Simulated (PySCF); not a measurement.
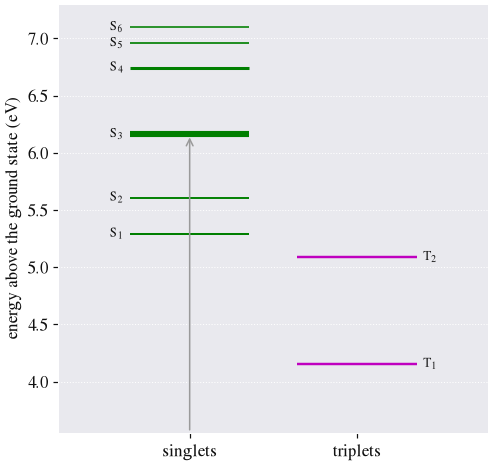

State diagram of C₄H₈GeNO₂⁺, SMILES [GeH3][O]C[n+]1ccoc1, singlet. Vertical TDDFT excitations, PBE0/def2-SVPD in PySCF, at a GFN2-xTB geometry (no frequency check), gas phase. Triplets in the Tamm-Dancoff approximation; only the lowest 6 singlets and 2 triplets were computed. Thicker singlet lines are brighter; the arrow marks the brightest. S0, at zero, lies below the range drawn.

Question: How many of the triplet levels drawn lie below S1?

Answer: 2 of 2 (T1 4.15 eV, T2 5.09 eV; S1 5.29 eV).

Question: What are the energy, strength and character of the state that the arrow marks?

Answer: S3 at 6.16 eV (201 nm), f = 0.106, mainly HOMO−2 → LUMO (91 %).

Question: What is the vertical gap between S1 and T1?

Answer: 1.14 eV: S1 at 5.29 eV, T1 at 4.15 eV.

Known limits of this run: the tight-binding geometry is rougher than a DFT one and adds to the error; one conformer of a flexible molecule; core orbitals are frozen in the response.

The TDDFT PBE0/def2-SVPD run behind this (16 atoms in its input) needed 48 s on one thread of Intel Xeon Platinum 8488C, with a peak memory of 1 GiB. The host was shared with other jobs, which can slow a run.
